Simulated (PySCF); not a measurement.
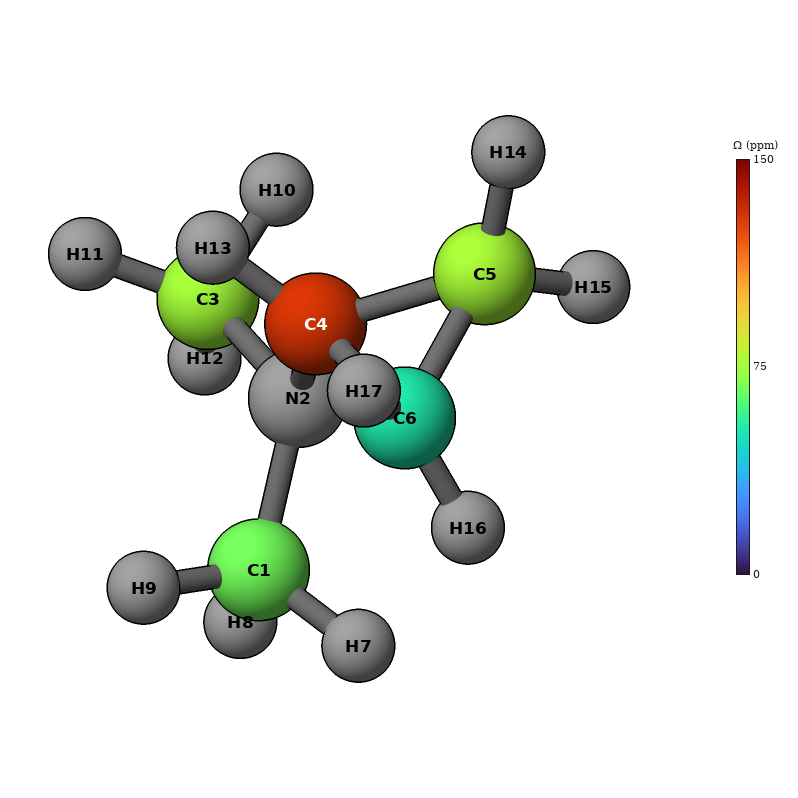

The C atoms are coloured by the span of their shielding tensor. Geometry: a frame of a GFN2-xTB molecular-dynamics simulation, not a minimum. Method: GIAO PBE0/pcSseg-1 NMR shielding, non-relativistic, gas phase (PySCF 2.14.0). Principal shieldings σ11 ≤ σ22 ≤ σ33, span Ω = σ33 − σ11, skew κ = 3(σiso − σ22)/Ω.

### Which C atom has the most anisotropic shielding?

C4, with a span of 129 ppm.

Give the shielding tensors of the C atoms.

| atom | σ11 | σ22 | σ33 | σiso | Ω | κ |
| --- | --- | --- | --- | --- | --- | --- |
| C1 | 122.4 | 134.2 | 189.6 | 148.7 | 67.2 | 0.65 |
| C3 | 122.7 | 135.2 | 198.2 | 152.0 | 75.5 | 0.67 |
| C4 | 96.2 | 117.3 | 225.4 | 146.3 | 129.2 | 0.67 |
| C5 | 132.6 | 171.5 | 209.2 | 171.1 | 76.6 | −0.02 |
| C6 | 158.4 | 183.4 | 210.7 | 184.2 | 52.3 | 0.04 |

Shieldings and span in ppm.

The PBE0/pcSseg-1 NMR shielding run behind this (17 atoms in its input) took 13 s (wall time) on one thread (processor not recorded).
